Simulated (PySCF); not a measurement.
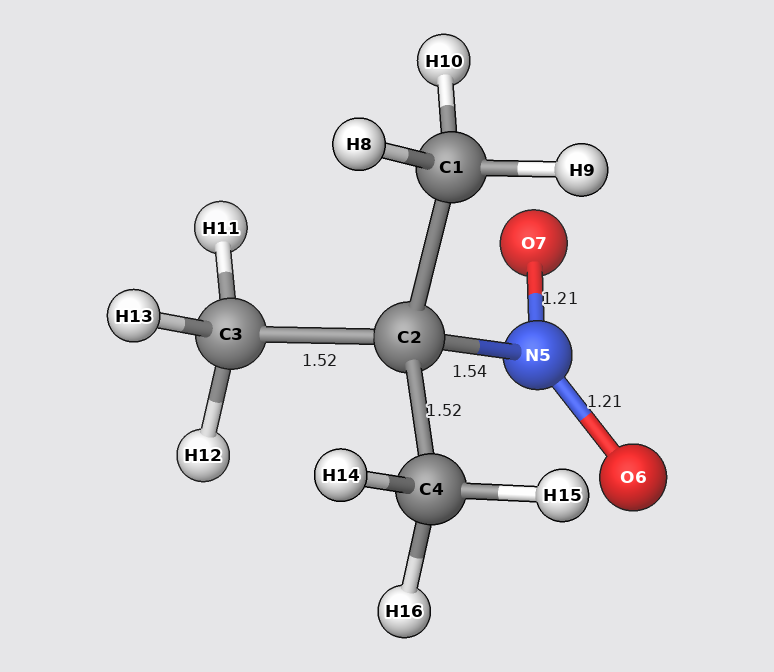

Bond lengths are marked in Å; every bond is drawn as one stick. Computed geometry: PBE0-D3(BJ)/def2-SVP optimisation. No frequency run is at hand to confirm it as a minimum.

> Which of the marked bonds are single, double, triple or aromatic?

C2–C3 single; C2–C4 single; C2–N5 single; N5–O6 delocalised (between two orders); N5–O7 delocalised (between two orders). This is one Lewis structure.

> Give the structure as SMILES.

CC(C)(C)[N+](=O)[O-]

The PBE0-D3(BJ)/def2-SVP geometry optimisation behind this (16 atoms in its input) took 41 s (wall time) on one thread of Intel Xeon 6975P-C, with a peak memory of 0.6 GiB. The host was shared with other jobs, which can slow a run.
